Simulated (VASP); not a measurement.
# Adsorption sites of OH on Ag(100), part 2 of 7

Aim: adsorption energies of OH on the high-symmetry sites of Ag(100), at a coverage of 1/4.

VASP 6.6.1, plane waves and PAW; the level of theory is named at each step.

So far. Step 3 (The bulk reference, job self-consistent run, k-mesh …): The run ends at a pressure of 0.26 GPa.

### 4. Surface relaxation

Level of this step: PBEsol; plane waves and PAW (Ag) (VASP).

System of this step: Ag(100). The cell holds 16 atoms: 16 Ag. Its edges and angles: a = 5.729 Å, b = 5.729 Å, c = 21.076 Å, α = 90.0°, β = 90.0°, γ = 90.0°. It derives from Ag. 4 layers of fcc Ag, cut at this functional's lattice. Vacuum lies along c.

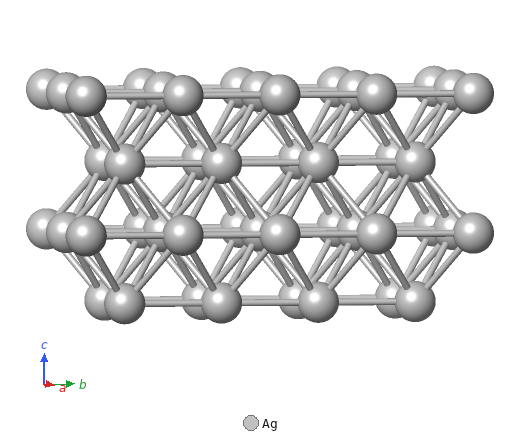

The cell of this step (silver light grey). 1×2×1 cells are drawn. Some periodic images of atoms are drawn too.

The free atoms relax, while those held by selective dynamics keep their cut positions.

Input file INCAR:

```
SYSTEM = Ag
PREC = Normal
ENCUT = 440
EDIFF = 1E-05
NELM = 120
ISMEAR = 1
SIGMA = 0.15
LREAL = Auto
ALGO = Fast
GGA = PS
NBANDS = 109
LASPH = .TRUE.
LORBIT = 11
LWAVE = .FALSE.
LCHARG = .FALSE.
KPAR = 2
NCORE = 2
IBRION = 2
NSW = 40
ISIF = 2
EDIFFG = -0.03
POTIM = 0.4
MAXMIX = 40
IDIPOL = 3
LDIPOL = .TRUE.
DIPOL = 0.5 0.5 0.5
```

Input file POSCAR:

```
Ag
1.0
    5.7288599428      0.0000000000      0.0000000000
    0.0000000000      5.7288599428      0.0000000000
    0.0000000000      0.0000000000     21.0763735710
Ag
16
Selective dynamics
Direct
    0.2500000000      0.2500000000      0.3558486900  F F F
    0.7500000000      0.2500000000      0.3558486900  F F F
    0.2500000000      0.7500000000      0.3558486900  F F F
    0.7500000000      0.7500000000      0.3558486900  F F F
    0.0000000000      0.0000000000      0.4519495600  F F F
    0.5000000000      0.0000000000      0.4519495600  F F F
    0.0000000000      0.5000000000      0.4519495600  F F F
    0.5000000000      0.5000000000      0.4519495600  F F F
    0.2500000000      0.2500000000      0.5480504400  T T T
    0.7500000000      0.2500000000      0.5480504400  T T T
    0.2500000000      0.7500000000      0.5480504400  T T T
    0.7500000000      0.7500000000      0.5480504400  T T T
    0.0000000000      0.0000000000      0.6441513100  T T T
    0.5000000000      0.0000000000      0.6441513100  T T T
    0.0000000000      0.5000000000      0.6441513100  T T T
    0.5000000000      0.5000000000      0.6441513100  T T T
```

Input file KPOINTS:

```
Automatic mesh
0
Gamma
4 4 1
0 0 0
```

Potentials, in the order of the species: Ag (PBE family, release 64).

Launch:

```console
mpirun -np 4 vasp_std
```

Log:

```text
[banner, memory and clock lines left out]
running    4 mpi-ranks, on    1 nodes
 distrk:  each k-point on    2 cores,    2 groups
 distr:  one band on    2 cores,    1 groups

 POSCAR found type information on POSCAR Ag
 POSCAR found :  1 types and      16 ions
 [... a notice as in an earlier step ...]

 LDA part: xc-table for (Slater+PW92), standard interpolation
 POSCAR, INCAR and KPOINTS ok, starting setup
 FFT: planning ... GRIDC
 FFT: planning ... GRID_SOFT
 FFT: planning ... GRID
 WAVECAR not read
 entering main loop
       N       E                     dE             d eps       ncg     rms          rms(c)
DAV:   1     0.103153347224E+04    0.10315E+04   -0.74972E+04  1316   0.124E+03
DAV:   2    -0.135682474968E+02   -0.10451E+04   -0.98857E+03  1423   0.289E+02
DAV:   3    -0.524618284605E+02   -0.38894E+02   -0.38045E+02  1432   0.541E+01
DAV:   4    -0.530315674596E+02   -0.56974E+00   -0.56816E+00  1504   0.647E+00
DAV:   5    -0.530428837739E+02   -0.11316E-01   -0.11312E-01  1483   0.917E-01    0.204E+01
RMM:   6    -0.483993106854E+02    0.46436E+01   -0.16086E+01  1311   0.140E+01    0.124E+01
RMM:   7    -0.482202551869E+02    0.17906E+00   -0.11958E+00  1311   0.283E+00    0.629E+00
RMM:   8    -0.481830397952E+02    0.37215E-01   -0.14474E-01  1313   0.114E+00    0.965E-01
RMM:   9    -0.481700806009E+02    0.12959E-01   -0.25267E-02  1313   0.527E-01    0.185E-01
RMM:  10    -0.481701288459E+02   -0.48245E-04   -0.35956E-03  1326   0.171E-01    0.111E-01
RMM:  11    -0.481702318929E+02   -0.10305E-03   -0.15691E-03  1316   0.114E-01    0.769E-02
RMM:  12    -0.481701889546E+02    0.42938E-04   -0.34452E-04  1335   0.524E-02    0.541E-02
RMM:  13    -0.481701838075E+02    0.51471E-05   -0.12316E-04  1278   0.314E-02    0.230E-02
RMM:  14    -0.481703853921E+02   -0.20158E-03   -0.17532E-04  1291   0.309E-02    0.147E-02
RMM:  15    -0.481704391705E+02   -0.53778E-04   -0.25168E-05   857   0.122E-02    0.869E-03
RMM:  16    -0.481705532514E+02   -0.11408E-03   -0.26918E-05   818   0.114E-02    0.885E-03
RMM:  17    -0.481706182982E+02   -0.65047E-04   -0.10264E-05   792   0.667E-03    0.408E-03
RMM:  18    -0.481706810158E+02   -0.62718E-04   -0.64902E-06   766   0.483E-03    0.263E-03
RMM:  19    -0.481707285335E+02   -0.47518E-04   -0.10766E-06   322   0.218E-03    0.204E-03
RMM:  20    -0.481707695989E+02   -0.41065E-04   -0.12871E-06   478   0.258E-03    0.696E-04
RMM:  21    -0.481707837797E+02   -0.14181E-04   -0.81834E-07   411   0.217E-03    0.794E-04
RMM:  22    -0.481707850988E+02   -0.13191E-05   -0.12553E-08   190   0.124E-03
   1 F= -.48170785E+02 E0= -.48166641E+02  d E =-.481708E+02
 curvature:   0.00 expect dE= 0.000E+00 dE for cont linesearch  0.000E+00
 trial: gam= 0.00000 g(F)=  0.113E-01 g(S)=  0.000E+00 ort = 0.000E+00 (trialstep = 0.100E+01)
 search vector abs. value=  0.113E-01
 bond charge predicted
       N       E                     dE             d eps       ncg     rms          rms(c)
DAV:   1    -0.481786908105E+02   -0.79070E-02   -0.30300E+00  1358   0.469E+00    0.144E-01
RMM:   2    -0.481801647319E+02   -0.14739E-02   -0.15329E-02  1310   0.548E-01    0.120E-01
RMM:   3    -0.481802427772E+02   -0.78045E-04   -0.20325E-03  1316   0.203E-01    0.556E-02
RMM:   4    -0.481801354417E+02    0.10734E-03   -0.57697E-04  1311   0.959E-02    0.193E-02
RMM:   5    -0.481802481094E+02   -0.11267E-03   -0.10185E-04  1286   0.417E-02    0.737E-03
RMM:   6    -0.481803117550E+02   -0.63646E-04   -0.30937E-05   831   0.201E-02    0.262E-03
RMM:   7    -0.481803135107E+02   -0.17556E-05   -0.63933E-06   759   0.855E-03
   2 F= -.48180314E+02 E0= -.48175874E+02  d E =-.952841E-02
[...]
3 F= -.48189299E+02 E0= -.48184260E+02  d E =-.185140E-01
[...]
4 F= -.48189337E+02 E0= -.48184369E+02  d E =-.185522E-01
[...]
5 F= -.48189354E+02 E0= -.48184360E+02  d E =-.185693E-01
[...]
6 F= -.48190764E+02 E0= -.48185849E+02  d E =-.140915E-02
 ZBRENT: can't locate minimum, use default step
 trial-energy change:   -0.001409  1 .order   -0.001157   -0.001251   -0.001063
 step:   5.6085(harm=  9.3271)  dis= 0.00000  next Energy=   -48.193516 (dE=-0.416E-02)
 bond charge predicted
       N       E                     dE             d eps       ncg     rms          rms(c)
DAV:   1    -0.481908524886E+02   -0.91478E-04   -0.46744E+00  1308   0.575E+00    0.135E-01
RMM:   2    -0.481929448829E+02   -0.20924E-02   -0.21810E-02  1309   0.676E-01    0.621E-02
RMM:   3    -0.481933115487E+02   -0.36667E-03   -0.35135E-03  1316   0.266E-01    0.659E-02
RMM:   4    -0.481933672262E+02   -0.55677E-04   -0.69676E-04  1340   0.106E-01    0.673E-02
RMM:   5    -0.481933649455E+02    0.22807E-05   -0.18152E-04  1232   0.514E-02    0.637E-02
RMM:   6    -0.481933270258E+02    0.37920E-04   -0.58885E-05  1171   0.277E-02    0.461E-02
RMM:   7    -0.481933139531E+02    0.13073E-04   -0.75788E-05  1238   0.277E-02    0.366E-02
RMM:   8    -0.481933102447E+02    0.37084E-05   -0.36595E-05   955   0.198E-02
   7 F= -.48193310E+02 E0= -.48188589E+02  d E =-.395581E-02
 curvature:  -4.06 expect dE=-0.510E-03 dE for cont linesearch -0.497E-03
 trial: gam=-0.18005 g(F)=  0.126E-03 g(S)=  0.000E+00 ort = 0.349E-03 (trialstep = 0.224E+01)
 search vector abs. value=  0.322E-04
 reached required accuracy - stopping structural energy minimisation
```

Run time: 5 min. Hardware: 4 MPI ranks of Intel Xeon Platinum 8488C (Sapphire Rapids), shared host; peak memory 1.2 GiB.

From OUTCAR (step 4):

```text
  LATTYP: Found a simple tetragonal cell.
 ALAT       =     5.7288599428
 C/A-ratio  =     3.6789821677

 Subroutine GETGRP returns: Found 16 space group operations
 (whereof  8 operations were pure point group operations)

The static configuration has the point symmetry C_4v.
 The point group associated with its full space group is D_4h.

 Found      6 irreducible k-points:

   k-points           NKPTS =      6   k-points in BZ     NKDIM =      6   number of bands    NBANDS=    109

   dimension x,y,z NGX =    30 NGY =   30 NGZ =  108
   dimension x,y,z NGXF=    60 NGYF=   60 NGZF=  216

   ENCUT  =  440.0 eV  32.34 Ry    5.69 a.u.   9.80  9.80 36.05*2*pi/ulx,y,z

   NELECT =     176.0000    total number of electrons

 dipolmoment           0.000000      0.000000     -0.001743 electrons x Angstroem

 E-fermi :   0.7245

 k-point     1 :       0.0000    0.0000    0.0000
  band No.  band energies     occupation
    ...
     84       0.2873      2.00030
     85       0.2873      2.00030
     86       0.2985      2.00045
     87       0.2985      2.00045
     88       0.4734      2.03939
     89       0.7983      0.26807
     90       0.7983      0.26807
     91       0.8223      0.11584
     92       0.8223      0.11584
     93       2.0281     -0.00000
    ...

 k-point     2 :       0.2500    0.0000    0.0000
  band No.  band energies     occupation
    ...
     84      -1.4099      2.00000
     85      -1.3756      2.00000
     86       0.6718      1.55525
     87       0.6750      1.52615
     88       0.7467      0.75197
     89       0.9391     -0.06119
     90       1.3927     -0.00000
     91       1.4022     -0.00000
     92       2.4664     -0.00000
     93       2.4670     -0.00000
    ...

  Total       -4.1686920     -4.1686920     -2.5200348      0.0000000      0.0000000      0.0000000
  in kB       -9.6555740     -9.6555740     -5.8369346      0.0000000      0.0000000      0.0000000
  external PRESSURE =      -8.3826942 kB  Pullay stress =       0.0000000 kB

  energy-cutoff  :      440.00
  volume of cell :      691.72
      direct lattice vectors                 reciprocal lattice vectors
     5.728859943  0.000000000  0.000000000     0.174554800  0.000000000  0.000000000
     0.000000000  5.728859943  0.000000000     0.000000000  0.174554800  0.000000000
     0.000000000  0.000000000 21.076373571     0.000000000  0.000000000  0.047446492

 POSITION                                       TOTAL-FORCE (eV/Angst)
 -----------------------------------------------------------------------------------
      1.43221      1.43221      7.50000         0.000000     -0.000000      0.175836
      4.29664      1.43221      7.50000         0.000000     -0.000000      0.175836
      1.43221      4.29664      7.50000        -0.000000      0.000000      0.175836
      4.29664      4.29664      7.50000         0.000000      0.000000      0.175836
      0.00000      0.00000      9.52546         0.000000      0.000000     -0.139495
      2.86443      0.00000      9.52546         0.000000      0.000000     -0.139495
      0.00000      2.86443      9.52546        -0.000000     -0.000000     -0.139495
      2.86443      2.86443      9.52546         0.000000     -0.000000     -0.139495
      1.43221      1.43221     11.56500         0.000000      0.000000     -0.009400
      4.29664      1.43221     11.56500        -0.000000      0.000000     -0.009400
      1.43221      4.29664     11.56500         0.000000     -0.000000     -0.009400
      4.29664      4.29664     11.56500         0.000000     -0.000000     -0.009400
      0.00000      0.00000     13.53909        -0.000000     -0.000000     -0.026941
      2.86443      5.72886     13.53909        -0.000000     -0.000000     -0.026941
      0.00000      2.86443     13.53909        -0.000000     -0.000000     -0.026941
      2.86443      2.86443     13.53909        -0.000000     -0.000000     -0.026941
 -----------------------------------------------------------------------------------
    total drift:                                0.000000      0.000000      0.178709

  FREE ENERGIE OF THE ION-ELECTRON SYSTEM (eV)
  ---------------------------------------------------
  free  energy   TOTEN  =       -48.1933102447 eV

  energy  without entropy=      -48.1791467757  energy(sigma->0) =      -48.18858909

 vacuum level on the upper side and lower side of the slab         4.942         4.951

 total charge
# of ion       s       p       d       tot
------------------------------------------
    1        0.429   0.206   9.184   9.819
    2        0.429   0.206   9.184   9.819
    3        0.429   0.206   9.184   9.819
    4        0.429   0.206   9.184   9.819
    5        0.415   0.317   9.149   9.881
    6        0.415   0.317   9.149   9.881
    7        0.415   0.317   9.149   9.881
    8        0.415   0.317   9.149   9.881
    9        0.419   0.326   9.149   9.894
   10        0.419   0.326   9.149   9.894
   11        0.419   0.326   9.149   9.894
   12        0.419   0.326   9.149   9.894
   13        0.433   0.214   9.185   9.833
   14        0.433   0.214   9.185   9.833
   15        0.433   0.214   9.185   9.833
   16        0.433   0.214   9.185   9.833
--------------------------------------------------
tot          6.784   4.251 146.671 157.706

[... 1 part as in an earlier step ...]

[... 7 further parts left out ...]
```

The run keeps the 8 symmetry operations of its start, so it cannot find a distortion of lower symmetry.

Step by step:

```
step  energy less that of the first step (eV)  largest force (eV/Å)
   1                                   0.0000                0.1925
   2                                  -0.0095                0.1432
   3                                  -0.0185                0.0725
   4                                  -0.0186                0.0656
   5                                  -0.0186                0.0596
   6                                  -0.0200                0.0483
   7                                  -0.0225                0.0269
```

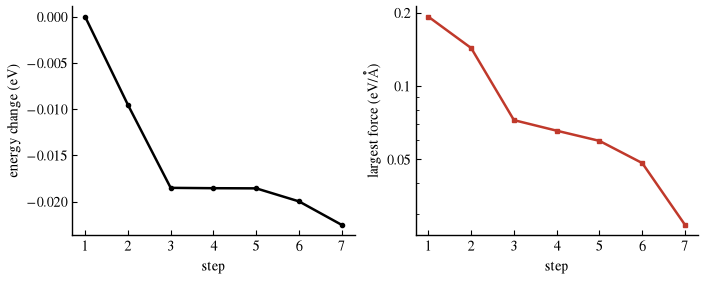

Energy and largest force along the relaxation.

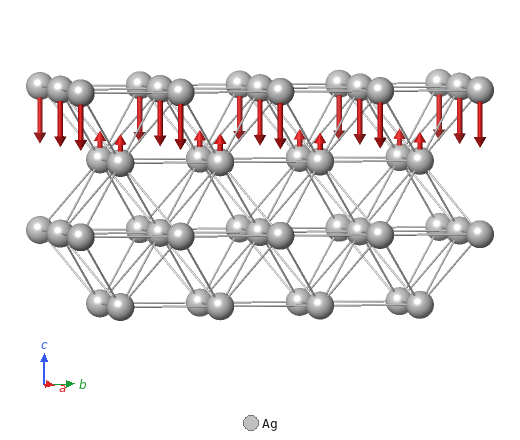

Displacements in the relaxation, exaggerated; the longest in the cell stands for 0.04 Å. 1×2×1 cells are drawn. Some periodic images of atoms are drawn too.

The atoms that moved most (Å):

```
atom     dx     dy      dz  length
Ag13  0.000  0.000  -0.037   0.037
Ag14  0.000  0.000  -0.037   0.037
Ag15  0.000  0.000  -0.037   0.037
Ag16  0.000  0.000  -0.037   0.037
 Ag9  0.000  0.000   0.014   0.014
Ag10  0.000  0.000   0.014   0.014
Ag11  0.000  0.000   0.014   0.014
Ag12  0.000  0.000   0.014   0.014
```

Final coordinates:

```
Ag
1.0
     5.72886    0.00000    0.00000
     0.00000    5.72886    0.00000
     0.00000    0.00000   21.07637
Ag
16
Cartesian
  1.4322 1.4322 7.5000
  4.2966 1.4322 7.5000
  1.4322 4.2966 7.5000
  4.2966 4.2966 7.5000
  0.0000 0.0000 9.5255
  2.8644 0.0000 9.5255
  0.0000 2.8644 9.5255
  2.8644 2.8644 9.5255
  1.4322 1.4322 11.5650
  4.2966 1.4322 11.5650
  1.4322 4.2966 11.5650
  4.2966 4.2966 11.5650
  0.0000 0.0000 13.5391
  2.8644 0.0000 13.5391
  0.0000 2.8644 13.5391
  2.8644 2.8644 13.5391
```

This step gave:

* electronic cycles: 56
* electrons: 176
* free energy (TOTEN): -48.19 eV
* energy at zero smearing: -48.19 eV
* Fermi energy: 0.7245 eV
* dipole moment: 0, 0, -0.001743 e·Å

The run ended after 7 ionic steps, 0.023 eV below its first step, once the forces on the free atoms met EDIFFG = -0.03.

(Continued in part 3 of 7.)

[Lines on the potential files, build, host, timing and source positions are cut from VASP's logs without a mark.]

[Logs are printed without paths, hosts, clocks, repeated set-up lines and the standing remarks that a program may print on its own settings, such as how far it seeks lower states.]

[Hosts, paths, dates, database ids (printed as entryN), source tags and the programs' standing remarks are cut or masked in the printed files.]

[Runs that stopped without an error message from VASP are left out.]

[In band tables of VASP the shares of atoms and orbitals are scaled to a sum of 1 inside the atoms' spheres.]
